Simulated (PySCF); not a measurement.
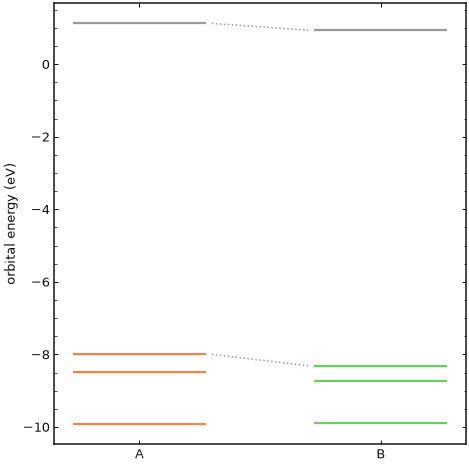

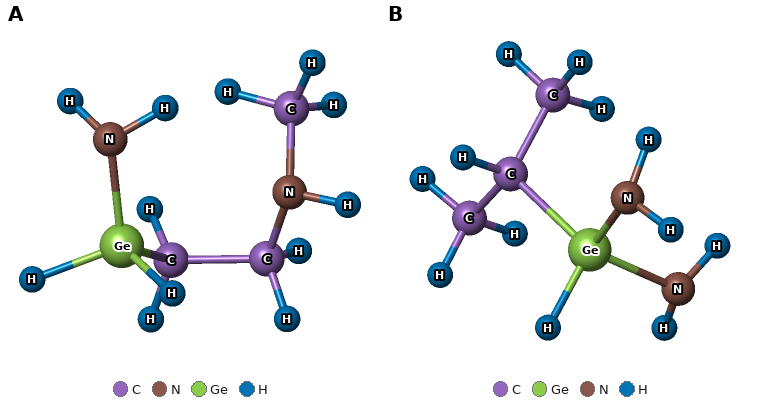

Related molecules: A is C₃H₁₂GeN₂, SMILES CNC[CH2][GeH2][NH2], singlet; B is C₃H₁₂GeN₂, SMILES C[CH](C)[GeH]([NH2])[NH2], singlet. Frontier orbital energies, CAM-B3LYP/def2-SVPD, PySCF, at a GFN2-xTB geometry (no frequency check); drawn are at most three filled levels and, in grey, the LUMO with any level within 0.03 eV of it; dotted lines join the HOMOs and the LUMOs.

Question: What does the change do to the frontier levels?

Answer: From A to B the HOMO falls by 0.31 eV and the LUMO falls by 0.19 eV, so the separation goes from 9.12 to 9.25 eV.

Limits of at least one run: empty levels above zero depend strongly on the basis; one conformer of a flexible molecule; the tight-binding geometry is rougher than a DFT one and adds to the error.

Of two timed runs behind this (TDDFT CAM-B3LYP/def2-SVPD; inputs of 18 atoms), the shorter took 53 s of wall time and the longer 64 s, on one thread of Intel Xeon Platinum 8488C. The hosts were shared, so the times are rough.
